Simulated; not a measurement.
## Simulated STM of Rh(100)-(2x1)-Pb surface alloy

What would an STM show on Rh(100)-(2x1)-Pb surface alloy at several biases?

Program: an electronic-structure code. Level of theory: plane-wave DFT, PBE, built-in PAW, in the first sound run; inputs show where later runs differ. Results are calculated unless marked as measured.

### 1. Set-up

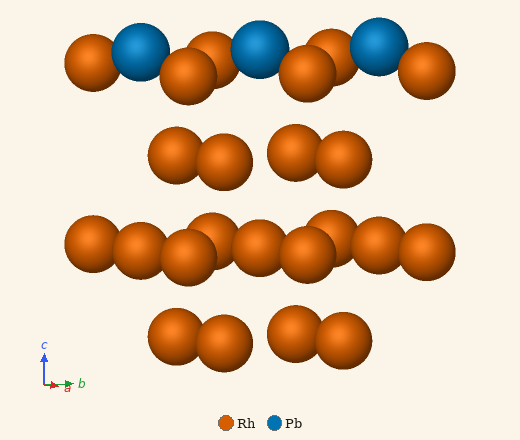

The starting structure, seen from the side, with the c axis up (rhodium orange, lead blue). 1×2×1 cells are drawn. Some periodic images of atoms are drawn too.

The cell holds 8 atoms: 7 Rh and 1 Pb. Cell: a = 5.374 Å, b = 2.687 Å, c = 23.064 Å, α = 90.0°, β = 90.0°, γ = 90.0°. Vacuum lies along c.

### 2. Relaxing the slab

The structure is relaxed first, because levels and dipoles at a surface follow the positions of the outer atoms.

input.yaml

```yaml
crystal:
  lattice:
    - [5.374011537, 0.0, 0.0]
    - [0.0, 2.6870057685, 0.0]
    - [0.0, 0.0, 23.064]
  atoms:
    - { symbol: Rh, position: [0.25, 0.5, 0.3685397156] }
    - { symbol: Rh, position: [0.75, 0.5, 0.3685397156] }
    - { symbol: Rh, position: [0.0, 0.0, 0.4509191814] }
    - { symbol: Rh, position: [0.5, 0.0, 0.4509191814] }
    - { symbol: Rh, position: [0.25, 0.5, 0.5332986472] }
    - { symbol: Rh, position: [0.75, 0.5, 0.5332986472] }
    - { symbol: Rh, position: [0.0, 0.0, 0.6156781131] }
    - { symbol: Pb, position: [0.5, 0.0, 0.6314602844] }
kpoints:
  mp_grid: { grid: [5, 10, 1] }
hamiltonian:
  xc: pbe
scf:
  occupations: { method: fermi_dirac, width: 0.1 }
  convergence: { dr2_threshold: 1.0e-08 }
efield:
  axis: 3
  dipole_correction: true
  ramp_position: 0.97
  ramp_width: 0.06
relax:
  f_tol: 0.015
  max_steps: 90
  constraints: [{ sites: [0, 1, 2, 3] }]
output:
  write_potential: true
  write_density: true
  volumetric_format: npy
```

The run is started by

```
> dft run input.yaml --threads 2 --pin off --max-ram 3072MiB --backend cpu --events-out ev --progress --plain --runs-dir out
```

Numbers of over 12 decimals in the logs are rounded to 6 here.

Output:

```text
Engine: dft, x86_64-unknown-linux-gnu
Pseudopotentials: kind: paw
Pseudopotential: Rh, paw, valence charge 17, recommended cutoff 420 eV (normal), Rh.paw
Pseudopotential: Pb, paw, valence charge 14, recommended cutoff 420 eV (normal), Pb.paw
Functional definition: PBE
  parameter kappa = 0.804
  parameter beta = 0.066725
  exchange = pbe_x(kappa = kappa, mu = beta*pi^2/3)
  correlation = pbe_c(beta = beta)
Crystal: 8 atoms, lattice volume = 333.044 Å³
Basis set: ecut = 420 eV, 6525 PW (Γ), exchange–correlation on 72×36×320 points (8 copies of the dense FFT grid, shifted against one another)
Bands: 80, of which v1, the nominal top of the filled ones, is band 67 counted from 1 (66 counted from 0)
Symmetry: 4 space group operations
Space group: Pmm2 (ITA 25), of the structure as read, at distance tolerance 6.9e-5 Å
k-points: 18 of 50
Non-local potential: Rh, projectors of the file, l = 0: 3, l = 1: 2, l = 2: 2, l = 3: 1
Non-local potential: Pb, projectors of the file, l = 0: 2, l = 1: 2, l = 2: 2, l = 3: 2
PAW form: soft (Blöchl's): semilocal exchange-correlation on the pseudo side does not see the compensation charge
PAW one-centre angular grid: Rh, 590 points (default); XC on 64 Gauss nodes
PAW one-centre angular grid: Pb, 590 points (default); XC on 64 Gauss nodes
Initial density: superposition of atomic densities (neutral atoms: chi_scale 0, normalization atom), corrected by the library's trained network
Initial wavefunctions: pseudopotential atomic-orbital guess
Functional: x = pbe(κ = 0.804, μ = 0.219515), c = pbe(β = 0.066725)
SCF iter   1: F=—  HF=-56723.159268 eV  |F-HF|=—  |Δ(HF+E_count)|=         —  Δρ=1.04e-2  dr2=3.37e0  ethr=1.77e-3  p=0.099 e·Å  D=5.37e-2 V/Å  ΔV_dip=-1.24 eV  dr2_dipole=1.21e0  V_vac-E_F(+/−)=3.59/4.83 eV  ⟨swp⟩=9.2  Hψ=6846  notcnv=0  defer=15
efield: sawtooth ramp at fractional position 0.9700 (set: `efield.ramp_position`, or a place that a band, a saddle search or an elastic batch's reference lends), width 0.0600; the density the first Hamiltonian is built on has a dipole p = 0.099 e·Å; the dipole correction subtracts the counter field D = 5.37e-2 V/Å, which shifts the + side's vacuum level by -1.24 eV against the − side's; the planar-averaged density in the ramp window peaks in size at 7.3e-6 e/Å³
preconditioner: auto → LDOS  [metal: Δε(μ)=0.005 eV  Ē_g=7.376 eV  σ=0.100 eV  W_gap=0.01  n_scr=50 (ndim 8)  ℏωp=17.9 eV  f_vac=0.589  D(μ)=10.25/eV (n_scr^D=58)  β→1.0]
SCF iter   2: F=—  HF=-56723.085303 eV  |F-HF|=—  |Δ(HF+E_count)|=   7.40e-2  Δρ=3.87e-3  dr2=1.20e-1  ethr=1.77e-3  p=0.054 e·Å  D=2.95e-2 V/Å  ΔV_dip=-0.68 eV  dr2_dipole=3.66e-2  V_vac-E_F(+/−)=4.33/5.01 eV  ⟨swp⟩=2.4  Hψ=1779  notcnv=0  defer=25
SCF iter   3: F=—  HF=-56723.084823 eV  |F-HF|=—  |Δ(HF+E_count)|=   4.80e-4  Δρ=1.18e-3  dr2=1.63e-2  ethr=9.00e-5  p=0.065 e·Å  D=3.55e-2 V/Å  ΔV_dip=-0.82 eV  dr2_dipole=2.94e-3  V_vac-E_F(+/−)=4.17/4.99 eV  ⟨swp⟩=2.0  Hψ=2094  notcnv=0  defer=25
SCF iter   4: F=—  HF=-56723.083861 eV  |F-HF|=—  |Δ(HF+E_count)|=   9.62e-4  Δρ=3.39e-4  dr2=9.74e-4  ethr=1.23e-5  p=0.065 e·Å  D=3.53e-2 V/Å  ΔV_dip=-0.81 eV  dr2_dipole=2.26e-4  V_vac-E_F(+/−)=4.20/5.01 eV  ⟨swp⟩=2.0  Hψ=2031  notcnv=0  defer=25
SCF iter   5: F=—  HF=-56723.083919 eV  |F-HF|=—  |Δ(HF+E_count)|=   5.75e-5  Δρ=1.07e-4  dr2=6.73e-5  ethr=7.32e-7  p=0.065 e·Å  D=3.51e-2 V/Å  ΔV_dip=-0.81 eV  dr2_dipole=4.86e-8  V_vac-E_F(+/−)=4.21/5.02 eV  ⟨swp⟩=2.9  Hψ=2296  notcnv=0  defer=25
SCF iter   6: F=—  HF=-56723.083593 eV  |F-HF|=—  |Δ(HF+E_count)|=   3.25e-4  Δρ=3.87e-5  dr2=8.60e-6  ethr=5.06e-8  p=0.065 e·Å  D=3.53e-2 V/Å  ΔV_dip=-0.81 eV  dr2_dipole=3.29e-7  V_vac-E_F(+/−)=4.21/5.02 eV  ⟨swp⟩=2.4  Hψ=2315  notcnv=0  defer=25
SCF iter   7: F=—  HF=-56723.083851 eV  |F-HF|=—  |Δ(HF+E_count)|=   2.57e-4  Δρ=1.56e-5  dr2=1.17e-6  ethr=6.46e-9  p=0.065 e·Å  D=3.53e-2 V/Å  ΔV_dip=-0.82 eV  dr2_dipole=4.14e-12  V_vac-E_F(+/−)=4.21/5.02 eV  ⟨swp⟩=2.5  Hψ=2417  notcnv=0  defer=23
SCF iter   8: F=—  HF=-56723.083852 eV  |F-HF|=—  |Δ(HF+E_count)|=   1.26e-6  Δρ=5.79e-6  dr2=1.68e-7  ethr=8.80e-10  p=0.065 e·Å  D=3.54e-2 V/Å  ΔV_dip=-0.82 eV  dr2_dipole=1.81e-9  V_vac-E_F(+/−)=4.21/5.02 eV  ⟨swp⟩=2.1  Hψ=2211  notcnv=0  defer=23
SCF iter   9: F=—  HF=-56723.083853 eV  |F-HF|=—  |Δ(HF+E_count)|=   7.69e-7  Δρ=2.31e-6  dr2=2.14e-8  ethr=1.26e-10  p=0.065 e·Å  D=3.54e-2 V/Å  ΔV_dip=-0.82 eV  dr2_dipole=2.73e-9  V_vac-E_F(+/−)=4.21/5.03 eV  ⟨swp⟩=2.2  Hψ=2184  notcnv=0  defer=23
SCF iter  10: F=-56723.083853 eV  HF=-56723.083853 eV  |F-HF|=3.51e-8  |Δ(HF+E_count)|=   1.95e-7  Δρ=6.80e-7  dr2=2.74e-9  ethr=7.52e-12  p=0.065 e·Å  D=3.54e-2 V/Å  ΔV_dip=-0.82 eV  dr2_dipole=2.68e-11  V_vac-E_F(+/−)=4.21/5.03 eV  ⟨swp⟩=10.2  Hψ=10427  notcnv=0
SCF 1 converged in 10 iterations: F = -56723.083853 eV  dr2 = 2.74e-9
  greatest PAW one-centre occupation: 1.000 electrons in one spin orbital (limit 2), on the Rh atom at site 3 (counted from 0), in its partial waves of l = 0
relax step   1: F+E_penalty+E_count = -56723.08385279 eV  Δ(F+E_penalty+E_count) = +0.000e0 eV  max|allowed force component| = 6.623e-1 eV/Å  Δτ_max = 0.0000 Å  (10 SCF iters, accepted)
Initial density: handed on by an earlier stage of this run
Initial wavefunctions: those handed on with the density
iter 1 solved again at ethr=1.59e-4 eV; its pass at ethr=3.10e-3 eV (dr2=2.11e-1 eV) is discarded
SCF iter   1: F=—  HF=-56723.146408 eV  |F-HF|=—  |Δ(HF+E_count)|=         —  Δρ=4.30e-3  dr2=2.01e-1  ethr=1.59e-4  p=0.065 e·Å  D=3.54e-2 V/Å  ΔV_dip=-0.82 eV  dr2_dipole=3.23e-2  V_vac-E_F(+/−)=4.19/5.01 eV  ⟨swp⟩=1.4  Hψ=6078  notcnv=0  defer=21
efield: sawtooth ramp at fractional position 0.9700 (set: `efield.ramp_position`, or a place that a band, a saddle search or an elastic batch's reference lends), width 0.0600; the density the first Hamiltonian is built on has a dipole p = 0.065 e·Å; the dipole correction subtracts the counter field D = 3.54e-2 V/Å, which shifts the + side's vacuum level by -0.82 eV against the − side's; the planar-averaged density in the ramp window peaks in size at 1.2e-6 e/Å³
preconditioner: auto → LDOS  [metal: Δε(μ)=0.005 eV  Ē_g=7.327 eV  σ=0.100 eV  W_gap=0.01  n_scr=50 (ndim 8)  ℏωp=17.9 eV  f_vac=0.583  D(μ)=10.46/eV (n_scr^D=58)  β→1.0]
SCF iter   2: F=—  HF=-56723.144879 eV  |F-HF|=—  |Δ(HF+E_count)|=   1.53e-3  Δρ=1.90e-3  dr2=3.06e-2  ethr=1.51e-4  p=0.073 e·Å  D=3.95e-2 V/Å  ΔV_dip=-0.91 eV  dr2_dipole=1.88e-3  V_vac-E_F(+/−)=4.09/5.00 eV  ⟨swp⟩=2.1  Hψ=2281  notcnv=0  defer=21
[...]
SCF iter   4: F=—  HF=-56723.144792 eV  |F-HF|=—  |Δ(HF+E_count)|=   3.47e-5  Δρ=4.26e-5  dr2=8.17e-6  ethr=1.20e-7  p=0.076 e·Å  D=4.14e-2 V/Å  ΔV_dip=-0.96 eV  dr2_dipole=3.76e-7  V_vac-E_F(+/−)=4.06/5.01 eV  ⟨swp⟩=3.0  Hψ=2666  notcnv=0  defer=26
SCF iter   5: F=—  HF=-56723.144697 eV  |F-HF|=—  |Δ(HF+E_count)|=   9.49e-5  Δρ=1.02e-5  dr2=5.56e-7  ethr=6.14e-9  p=0.076 e·Å  D=4.14e-2 V/Å  ΔV_dip=-0.96 eV  dr2_dipole=5.86e-8  V_vac-E_F(+/−)=4.06/5.01 eV  ⟨swp⟩=2.4  Hψ=2305  notcnv=0  defer=26
SCF iter   6: F=—  HF=-56723.144698 eV  |F-HF|=—  |Δ(HF+E_count)|=   9.80e-7  Δρ=4.34e-6  dr2=9.18e-8  ethr=4.18e-10  p=0.076 e·Å  D=4.14e-2 V/Å  ΔV_dip=-0.96 eV  dr2_dipole=6.92e-9  V_vac-E_F(+/−)=4.06/5.01 eV  ⟨swp⟩=2.2  Hψ=2350  notcnv=0  defer=26
SCF iter   7: F=—  HF=-56723.144699 eV  |F-HF|=—  |Δ(HF+E_count)|=   2.78e-7  Δρ=1.79e-6  dr2=1.68e-8  ethr=6.90e-11  p=0.076 e·Å  D=4.14e-2 V/Å  ΔV_dip=-0.96 eV  dr2_dipole=1.14e-10  V_vac-E_F(+/−)=4.06/5.01 eV  ⟨swp⟩=2.2  Hψ=1850  notcnv=0  defer=26
SCF iter   8: F=-56723.144699 eV  HF=-56723.144699 eV  |F-HF|=3.05e-8  |Δ(HF+E_count)|=   8.78e-8  Δρ=6.11e-7  dr2=3.60e-9  ethr=7.52e-12  p=0.076 e·Å  D=4.14e-2 V/Å  ΔV_dip=-0.96 eV  dr2_dipole=3.26e-12  V_vac-E_F(+/−)=4.06/5.01 eV  ⟨swp⟩=9.9  Hψ=9980  notcnv=0
SCF 3 converged in 8 iterations: F = -56723.144699 eV  dr2 = 3.60e-9
relax step   3: F+E_penalty+E_count = -56723.14469886 eV  Δ(F+E_penalty+E_count) = -4.370e-3 eV  max|allowed force component| = 6.587e-2 eV/Å  Δτ_max = 0.0114 Å  (8 SCF iters, accepted)
SCF iter   1: F=—  HF=-56723.145979 eV  |F-HF|=—  |Δ(HF+E_count)|=         —  Δρ=9.61e-4  dr2=4.14e-3  ethr=4.40e-5  p=0.076 e·Å  D=4.14e-2 V/Å  ΔV_dip=-0.96 eV  dr2_dipole=7.48e-4  V_vac-E_F(+/−)=4.05/5.01 eV  ⟨swp⟩=3.0  Hψ=2730  notcnv=0  defer=26
efield: sawtooth ramp at fractional position 0.9700 (set: `efield.ramp_position`, or a place that a band, a saddle search or an elastic batch's reference lends), width 0.0600; the density the first Hamiltonian is built on has a dipole p = 0.076 e·Å; the dipole correction subtracts the counter field D = 4.14e-2 V/Å, which shifts the + side's vacuum level by -0.96 eV against the − side's; the planar-averaged density in the ramp window peaks in size at 1.0e-6 e/Å³
preconditioner: auto → LDOS  [metal: Δε(μ)=0.023 eV  Ē_g=7.325 eV  σ=0.100 eV  W_gap=0.06  n_scr=50 (ndim 8)  ℏωp=17.9 eV  f_vac=0.583  D(μ)=10.64/eV (n_scr^D=66)  β→1.0]
SCF iter   2: F=—  HF=-56723.145763 eV  |F-HF|=—  |Δ(HF+E_count)|=   2.16e-4  Δρ=3.74e-4  dr2=2.77e-4  ethr=3.11e-6  p=0.077 e·Å  D=4.20e-2 V/Å  ΔV_dip=-0.97 eV  dr2_dipole=2.52e-6  V_vac-E_F(+/−)=4.04/5.01 eV  ⟨swp⟩=2.0  Hψ=2198  notcnv=0  defer=26
SCF iter   3: F=—  HF=-56723.145752 eV  |F-HF|=—  |Δ(HF+E_count)|=   1.19e-5  Δρ=1.46e-4  dr2=1.05e-4  ethr=2.08e-7  p=0.078 e·Å  D=4.22e-2 V/Å  ΔV_dip=-0.97 eV  dr2_dipole=5.32e-6  V_vac-E_F(+/−)=4.04/5.01 eV  ⟨swp⟩=2.4  Hψ=2726  notcnv=0  defer=26
SCF iter   4: F=—  HF=-56723.145741 eV  |F-HF|=—  |Δ(HF+E_count)|=   1.07e-5  Δρ=3.69e-5  dr2=4.36e-6  ethr=7.90e-8  p=0.078 e·Å  D=4.21e-2 V/Å  ΔV_dip=-0.97 eV  dr2_dipole=2.34e-7  V_vac-E_F(+/−)=4.04/5.01 eV  ⟨swp⟩=2.4  Hψ=2130  notcnv=0  defer=26
SCF iter   5: F=—  HF=-56723.145634 eV  |F-HF|=—  |Δ(HF+E_count)|=   1.06e-4  Δρ=8.28e-6  dr2=2.30e-7  ethr=3.28e-9  p=0.078 e·Å  D=4.21e-2 V/Å  ΔV_dip=-0.97 eV  dr2_dipole=1.97e-8  V_vac-E_F(+/−)=4.04/5.01 eV  ⟨swp⟩=2.9  Hψ=2798  notcnv=0  defer=26
SCF iter   6: F=—  HF=-56723.145635 eV  |F-HF|=—  |Δ(HF+E_count)|=   5.72e-7  Δρ=3.27e-6  dr2=4.36e-8  ethr=1.73e-10  p=0.078 e·Å  D=4.21e-2 V/Å  ΔV_dip=-0.97 eV  dr2_dipole=1.47e-9  V_vac-E_F(+/−)=4.04/5.01 eV  ⟨swp⟩=2.3  Hψ=2355  notcnv=0  defer=26
SCF iter   7: F=-56723.145635 eV  HF=-56723.145635 eV  |F-HF|=5.02e-8  |Δ(HF+E_count)|=   1.94e-7  Δρ=1.11e-6  dr2=5.36e-9  ethr=7.52e-12  p=0.078 e·Å  D=4.21e-2 V/Å  ΔV_dip=-0.97 eV  dr2_dipole=1.11e-12  V_vac-E_F(+/−)=4.04/5.01 eV  ⟨swp⟩=10.6  Hψ=10605  notcnv=0
SCF 4 converged in 7 iterations: F = -56723.145635 eV  dr2 = 5.36e-9
relax step   4: F+E_penalty+E_count = -56723.14563528 eV  Δ(F+E_penalty+E_count) = -9.364e-4 eV  max|allowed force component| = 2.168e-3 eV/Å  Δτ_max = 0.0146 Å  (7 SCF iters, accepted)
NSCF: frozen V_eff on 18 k-points
the band table was solved once a step of the walk had ended and its energy, with any forces and stress, was formed, with the checks that follow a solve (7478 applications of the Hamiltonian). They found nothing against the state; the energy, forces and stress were not computed again (output.eigenvalues in the input reference)
WARN: The input density's exchange-correlation potential varies sharply where the density is thin. Do not read a vacuum level from v_tot or v_xc, or from such a field of the output density. On a cell that repeats whose density bears no net charge and no dipole along the vacuum's axis use v_es (v_loc + v_h of the components); under efield.dipole_correction with no amplitude use v_es + v_field, which holds any external [...]
SCF converged after 7 iterations
Free energy (F): -56723.145635 eV
Harris-Foulkes:  -56723.145635 eV  (|F-HF|=5.02e-8)
Internal energy: -56722.785555 eV  (E = F + TS)
E sigma→0 (E₀):  -56722.965595 eV
Entropy (-TS):   -0.360081 eV (-45.010 meV/atom)
Fermi energy:    4.586102 eV
Dipole field:    D = 0.042134 V/Å  (p = 0.077548 e·Å, saw-weighted, corrected)
Work function:   Φ+ = 4.0416 eV   Φ− = 5.0134 eV
Levels:          The Fermi level and band energies are counted from a zero that moves with the ramp; work functions are not
--- Per-component energies (eV) ---
  E_band       = -2796.428958
  E_kinetic    = 4303.899936
  E_local      = -201556.649385  (includes V_loc(G=0)·N_el)
  E_nonlocal   = 2841.245309
  E_hartree    = 97966.658099
  E_xc         = -1769.476049
  E_vxc        = -2076.220187  (∫ρ·V_xc dr)
  E_paw        = -35520.610139  (= ΣΔE_a)
  E_vpaw       = -2243.071636  (= ΣTr[D̂ρ^β])
  E_aug_tail   = 0.006005  (compensation charges beyond the density's cutoff)
  E_efield     = 0.001634  (sawtooth field / dipole correction)
  E_vefield    = 1.036950  (∫n·V_field dr)
  E_ewald      = 77012.139036
  E_smearing   = -0.360081  (= −TS)
  E_closure    = 0.000000  (closes the sum)
  Σ components = -56723.145635   (vs F -56723.145635, Δ=0.00e0)
--- Forces (eV/Å), atoms counted from 1 ---
  atom   1  Rh    -0.07408005     0.00000000     0.28442525
  atom   2  Rh     0.07408005     0.00000000     0.28442525
  atom   3  Rh     0.00000000     0.00000000    -0.39121722
  atom   4  Rh     0.00000000     0.00000000    -0.18051830
  atom   5  Rh     0.00216835     0.00000000     0.00150869
  atom   6  Rh    -0.00216835     0.00000000     0.00150869
  atom   7  Rh     0.00000000     0.00000000     0.00190241
  atom   8  Pb     0.00000000     0.00000000    -0.00205416
  max |Σ_I F_I| component: 1.94e-5 eV/Å
--- Band table (eV; the first three rows and the last of 18) ---
  k-point 0: bands = [... 63 lower, 4.0006, 4.4150, 4.4468, 4.7637, 4.8726, 5.0958, 5.1199, 5.2136, ... 9 higher]
  k-point 1: bands = [... 63 lower, 4.1718, 4.2048, 4.3378, 4.3883, 4.5079, 4.9442, 5.0428, 5.0526, ... 9 higher]
  k-point 2: bands = [... 63 lower, 3.9998, 4.0429, 4.1899, 4.3789, 4.6871, 4.8752, 5.1936, 5.3418, ... 9 higher]
  k-point 17: bands = [... 63 lower, 4.5735, 4.6884, 4.7325, 4.8721, 5.1646, 5.1660, 5.3756, 7.6217, ... 9 higher]
--- Relaxed structure (4 steps of the walk, 4 accepted, 0 SCFs on fresh bases) ---
  F+E_penalty+E_count = -56723.14563528 eV   max|allowed force component| = 2.168e-3 eV/Å
  atoms:
    - { symbol: Rh, position: [0.25, 0.5, 0.3685397156] }
    - { symbol: Rh, position: [0.75, 0.5, 0.3685397156] }
    - { symbol: Rh, position: [0.0, 0.0, 0.450919] }
    - { symbol: Rh, position: [0.5, 0.0, 0.450919] }
    - { symbol: Rh, position: [0.252076, 0.5, 0.533603] }
    - { symbol: Rh, position: [0.747924, 0.5, 0.533603] }
    - { symbol: Rh, position: [0.0, 0.0, 0.615616] }
    - { symbol: Pb, position: [0.5, 0.0, 0.640479] }
```

The job ended after 92 s (2 threads of AMD EPYC 7R43, shared host; peak memory 0.84 GiB; 3 min of CPU time).

The steps of the relaxation:

| step | energy less that of the first step (eV) | largest force component (eV/Å) |
| --- | --- | --- |
| 1 | 0.0000 | 0.6623 |
| 2 | -0.0565 | 0.1813 |
| 3 | -0.0608 | 0.0659 |
| 4 | -0.0618 | 0.0022 |

Forces are held to the 4 operations that the run works with; a distortion that breaks them can't arise in this run.

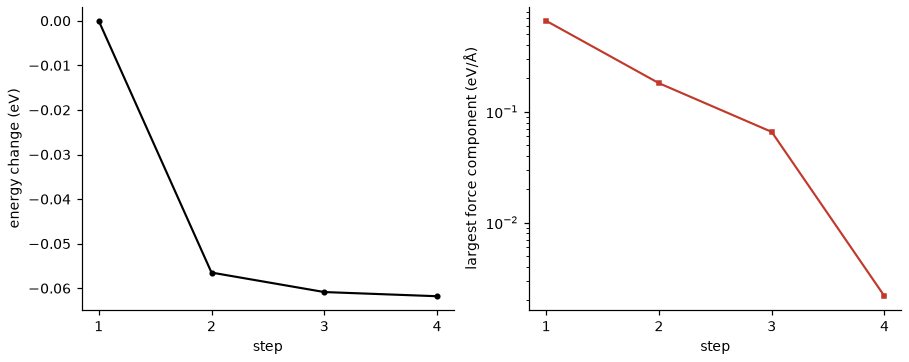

Energy and largest force along the relaxation.

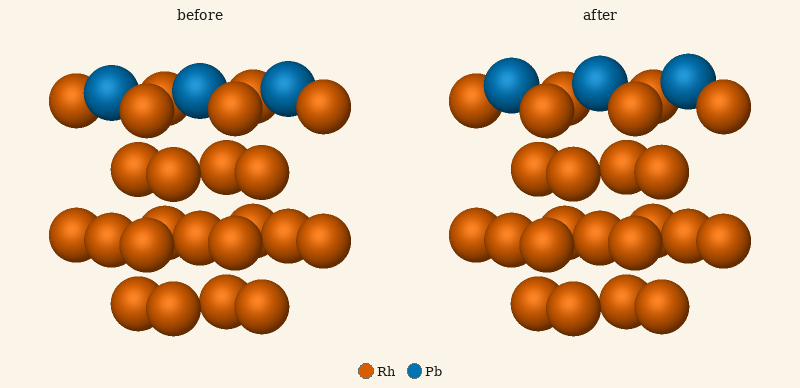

Before and after, at one scale.

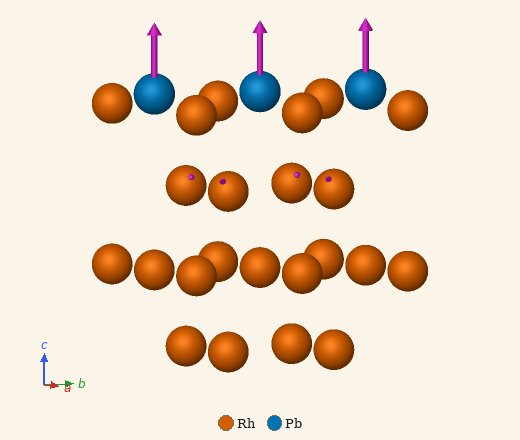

Displacements in the relaxation, exaggerated; the longest in the cell stands for 0.21 Å. 1×2×1 cells are drawn. Some periodic images of atoms are drawn too.

The atoms that moved most (Å):

| atom | dx | dy | dz | length |
| --- | --- | --- | --- | --- |
| Pb8 | 0.000 | 0.000 | 0.208 | 0.208 |
| Rh5 | 0.011 | 0.000 | 0.007 | 0.013 |
| Rh6 | -0.011 | 0.000 | 0.007 | 0.013 |

This step gave:

```
energy at zero smearing        : -56722.9656 eV
work function, upper face      : 4.042 eV
work function, lower face      : 5.013 eV
dipole along the normal        : 0.07755 e·Å
step between the vacuum levels : -0.9718 eV
```

The relaxation took 4 steps and lowered the energy by 0.062 eV; the largest force on the free atoms ends at 0.0022 eV/Å.

The work function of the upper face is 4.04 eV.

(Part 1 of 3 ends here.)

[Logs are printed without paths, hosts, clocks, repeated set-up lines and the standing remarks that a program may print on its own settings, such as how far it seeks lower states.]

[Hosts, paths, dates, database ids (printed as entryN), source tags and the programs' standing remarks are cut or masked in the printed files.]
